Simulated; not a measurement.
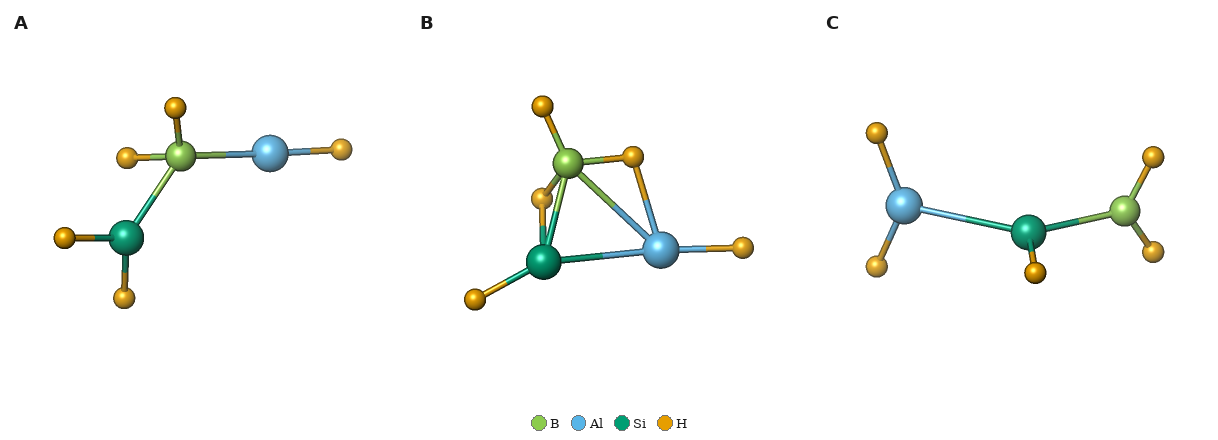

3 stationary structures of one formula. The species has charge +1 and is a spin singlet. Geometries: PBE0-D4/def2-TZVP. Electronic energies: PBE0-D4/def2-TZVPP, without zero-point energy. No frequency run is at hand to confirm each as a minimum. Each is one conformer, not always the lowest.

Question: Which structure is the most stable?

Answer: A is lowest (C1); B lies 0.258 eV above it (C1), C lies 1.061 eV above it (Cs).

Timing: 3 timed runs behind this (PBE0-D4/def2-TZVPP; inputs of 8 atoms) took 2.6 to 2.9 s of wall time each, on 2 threads of Arm Neoverse V1. The hosts were shared with other jobs. The program was a development build.
